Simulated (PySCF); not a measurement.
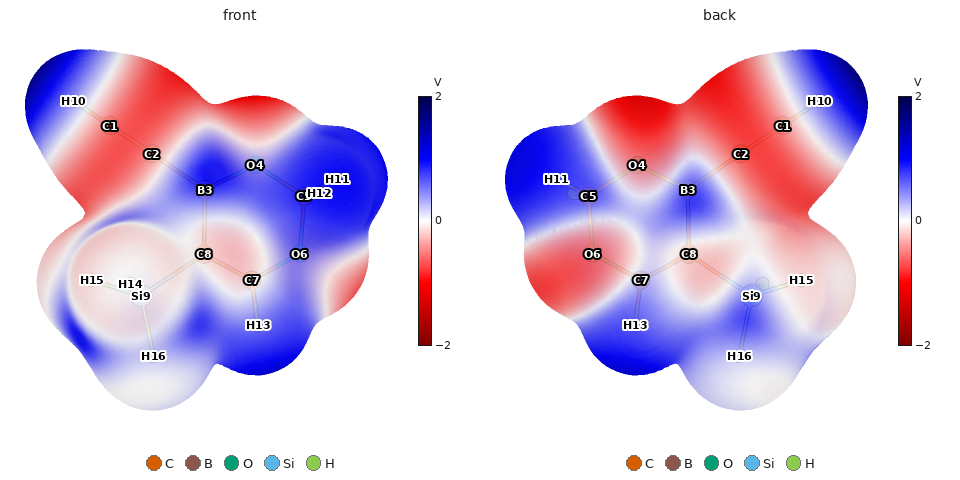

C₅H₇BO₂Si. The electrostatic potential painted on the density surface at 0.002 e/bohr³, seen from the front and from behind; the colour scale runs from red (negative) to blue (positive).

Geometry: GFN2-xTB.

Computed with PySCF 2.14.0, wB97X-D/def2-SVPD, SCF density, gas phase.

```xyz
16

C    -1.2359    3.0809    0.1922
C    -0.5455    2.0960    0.2148
B     0.3134    0.8442    0.2502
O     1.6615    1.0000    0.2349
C     2.4695   -0.1254    0.3046
O     1.9779   -1.2646   -0.3517
C     0.6444   -1.5059   -0.2125
C    -0.2669   -0.6028    0.1727
Si   -2.0720   -1.0696    0.3516
H    -1.8371    3.9439    0.1728
H     3.4330    0.1056   -0.1656
H     2.6324   -0.3736    1.3732
H     0.4254   -2.5285   -0.4976
H    -2.4544   -0.9768    1.7649
H    -2.9064   -0.1634   -0.4385
H    -2.2470   -2.4512   -0.1098
```

Question: Where is the surface potential most negative and most positive?

Answer: The most negative region (about −1.1 V, or −25 kcal/mol for a unit charge) lies over O4, the most positive (about +1.6 V, or +37 kcal/mol for a unit charge) over H10. O4 is a likely acceptor of a hydrogen bond.

Cost: the TDDFT wB97X-D/def2-SVPD run behind this (16 atoms in its input) took 2.1 min (wall time) on one thread of Arm Neoverse N1, with a peak memory of 1.1 GiB. The host was shared, so the time is rough.
